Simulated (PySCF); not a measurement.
## Single-point calculation of CH$_{3}$ (charge −1)

CH$_{3}$ (methane, ion(1-)), charge −1, computed with MP2/SBKJC, RHF, core potentials sbkjc (PySCF 2.14.0).

The geometry comes from this level: GFN2-xTB.

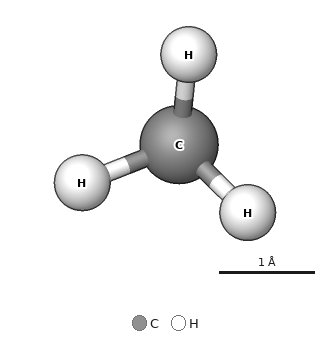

The structure (ball-and-stick view, seen on its broad side).

**The input (input.py)**
```python
from pyscf import gto, scf, mp

system = gto.M(
    atom=[
    ('C', (-0.165700, -0.175660, 0.295830)),
    ('H', (0.142150, 0.916260, 0.459990)),
    ('H', (-0.786170, -0.102480, -0.665750)),
    ('H', (0.809720, -0.638120, -0.090080)),
],
    charge=-1,
    basis='sbkjc',
    max_memory=1860,
    verbose=4,
    ecp={'C': 'sbkjc'},
)

myscf = scf.RHF(system)
myscf.conv_tol = 1e-10
myscf.kernel()
if not myscf.converged:
    myscf = myscf.newton().run(myscf.mo_coeff, myscf.mo_occ)

pt = mp.MP2(myscf).run()
e_final = pt.e_tot
print(f'total energy: {e_final:.8f} hartree')
```

Command:
```bash
OMP_NUM_THREADS=1 python input.py
```

**Log**
```
PySCF version 2.14.0

[INPUT] num. atoms = 4
[INPUT] num. electrons = 8
[INPUT] charge = -1
[INPUT] spin (= nelec alpha-beta = 2S) = 0
[INPUT] symmetry False subgroup None
[INPUT] Mole.unit = angstrom
[INPUT] Symbol           X                Y                Z      unit          X                Y                Z       unit  Magmom
[INPUT]  1 C     -0.165700000000  -0.175660000000   0.295830000000 AA   -0.313127618840  -0.331949291041   0.559037679430 Bohr   0.0
[INPUT]  2 H      0.142150000000   0.916260000000   0.459990000000 AA    0.268624568607   1.731480458894   0.869255120039 Bohr   0.0
[INPUT]  3 H     -0.786170000000  -0.102480000000  -0.665750000000 AA   -1.485645987349  -0.193659133245  -1.258085167429 Bohr   0.0
[INPUT]  4 H      0.809720000000  -0.638120000000  -0.090080000000 AA    1.530149037583  -1.205872034607  -0.170226529301 Bohr   0.0

nuclear repulsion = 6.43110586140929
number of shells = 10
number of NR pGTOs = 25
number of NR cGTOs = 14
basis = sbkjc
ecp = {'C': 'sbkjc'}

******** <class 'pyscf.scf.hf.RHF'> ********
method = RHF
initial guess = minao
damping factor = 0
level_shift factor = 0
DIIS = <class 'pyscf.scf.diis.CDIIS'>
diis_start_cycle = 1
diis_space = 8
diis_damp = 0
SCF conv_tol = 1e-10
SCF conv_tol_grad = None
SCF max_cycles = 50
direct_scf = True
direct_scf_tol = 1e-13
Set gradient conv threshold to 1e-05
Initial guess from minao.
init E= -6.24159631848979
  HOMO = -0.0755068344248677  LUMO = 0.311099843166235  gap/eV = 10.52010
cycle= 1 E= -7.06937119864755  delta_E= -0.828  |g|= 0.133  |ddm|= 2.03
  HOMO = -0.00288053120524312  LUMO = 0.571712722523841  gap/eV = 15.63548
cycle= 2 E= -7.07878928925362  delta_E= -0.00942  |g|= 0.0393  |ddm|= 0.447
  HOMO = -0.0109713937700207  LUMO = 0.570011065279327  gap/eV = 15.80934
cycle= 3 E= -7.08000171455883  delta_E= -0.00121  |g|= 0.00975  |ddm|= 0.238
  HOMO = -0.00677863362588305  LUMO = 0.571477227809736  gap/eV = 15.73514
cycle= 4 E= -7.08005948414482  delta_E= -5.78e-05  |g|= 0.00278  |ddm|= 0.0561
  HOMO = -0.00748544966586739  LUMO = 0.571133599319851  gap/eV = 15.74503
cycle= 5 E= -7.08006579856977  delta_E= -6.31e-06  |g|= 0.000337  |ddm|= 0.0242
  HOMO = -0.00753257199995483  LUMO = 0.571141010286767  gap/eV = 15.74651
cycle= 6 E= -7.08006588794141  delta_E= -8.94e-08  |g|= 4.6e-05  |ddm|= 0.00254
  HOMO = -0.00752944075421724  LUMO = 0.57114052890799  gap/eV = 15.74641
cycle= 7 E= -7.08006588997216  delta_E= -2.03e-09  |g|= 1.25e-05  |ddm|= 0.00022
  HOMO = -0.00753310747549318  LUMO = 0.5711417408073  gap/eV = 15.74654
cycle= 8 E= -7.08006589009968  delta_E= -1.28e-10  |g|= 1.48e-06  |ddm|= 4.26e-05
  HOMO = -0.00753337469488025  LUMO = 0.571141870384019  gap/eV = 15.74656
cycle= 9 E= -7.08006589010158  delta_E= -1.9e-12  |g|= 7.41e-08  |ddm|= 6.26e-06
  HOMO = -0.00753336588552611  LUMO = 0.571141861623671  gap/eV = 15.74655
```

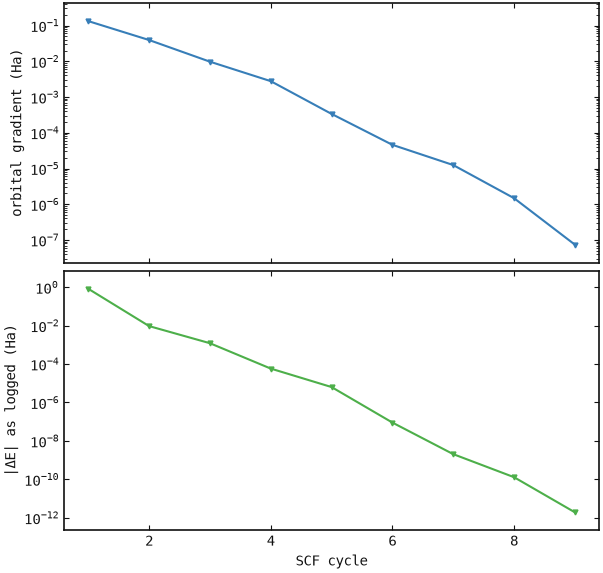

Convergence of the self-consistent field: orbital gradient and size of the energy change against the SCF cycle. The residual falls at every step.

```
Extra cycle  E= -7.0800658901016  delta_E= -2.13e-14  |g|= 2.25e-08  |ddm|= 3.97e-07
converged SCF energy = -7.0800658901016

******** <class 'pyscf.mp.mp2.RMP2'> ********
nocc = 4, nmo = 14
E(RMP2) = -7.17264299307413  E_corr = -0.0925771029725329
E(SCS-RMP2) = -7.17745817405497  E_corr = -0.097392283953369
E_corr(same-spin) = -0.0158079687850044
E_corr(oppo-spin) = -0.0767691341875285
total energy: -7.17264299 hartree
```

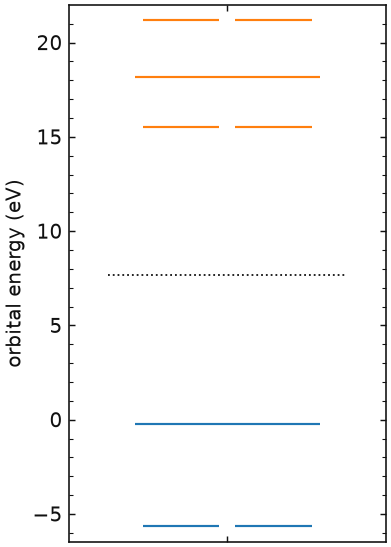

Orbital energies near the frontier (SCF reference); the dotted line parts filled from empty levels, and levels within 0.02 eV of each other stand side by side. Highest filled −0.20 eV, lowest empty 15.54 eV, 15.74 eV apart.

**Results in brief**

```csv
quantity,value
outcome,converged
total energy,−7.172643 hartree
SCF energy,−7.080066 hartree
correlation energy,−0.092577 hartree
basis functions,14
HOMO of the SCF reference,−0.20 eV
LUMO of the SCF reference,15.54 eV
hardware,"1 thread of Arm Neoverse V1, 24 GiB of memory available, shared host"
wall time,0.79 s
peak memory,0.12 GiB
```

**Remarks**

The record of the run, not the program, notes: dipole of an ion depends on the origin.
